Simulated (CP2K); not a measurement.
# C 1s spectrum of 2-methoxyfuran

2-methoxyfuran (C₅H₆O₂) as a free molecule: its C 1s excitations, computed by linear-response time-dependent DFT in CP2K (PBE with 45 % exact exchange, aug-cc-pVDZ basis) at a relaxed geometry; the core level is corrected by the GW2X method. Each line is drawn as a Gaussian of 0.5 eV full width. Dashed lines mark the ionisation thresholds.

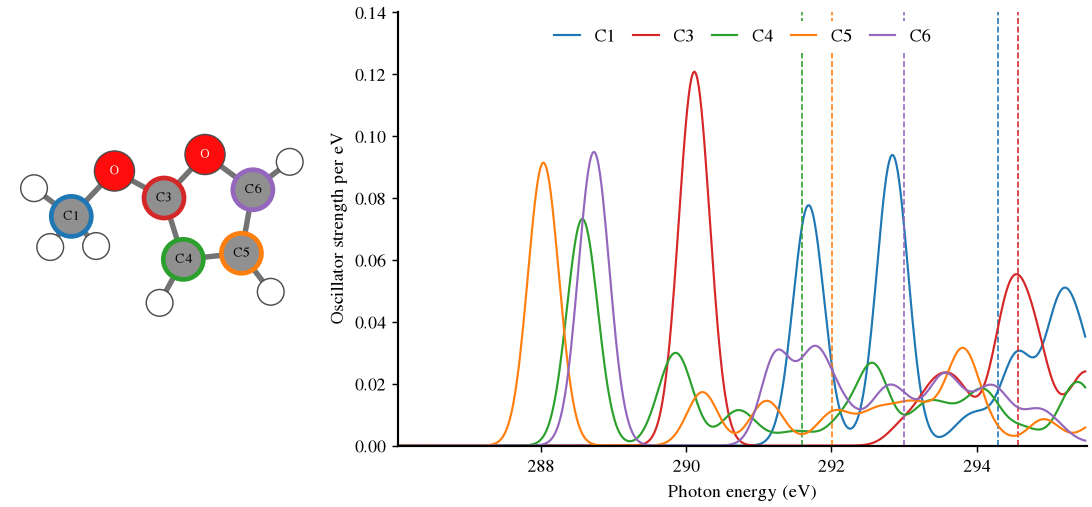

The first maxima lie at 288.0 eV for C5 (bonded to two C and H), 288.6 eV for C4 (bonded to two C and H), 288.7 eV for C6 (bonded to C, O and H), 290.1 eV for C3 (bonded to C and two O) and 291.7 eV for C1 (bonded to O and three H). The level of C3 is the deepest: its ionisation energy, 294.6 eV, exceeds that of C4 by 3.0 eV. C 1s lines computed in this way lie anywhere from about right to 2.5 eV too high, depending on the molecule; vibrations are left out. Past the threshold the finite basis replaces the continuum by separate lines, which shouldn't be read one by one.

The run (CP2K, core-level spectrum, PBEh(45%), all-electron, C5H6O2, 13 atoms, basis aug-cc-pVDZ) took 57 s on 2 threads of Arm Neoverse V1, shared host.
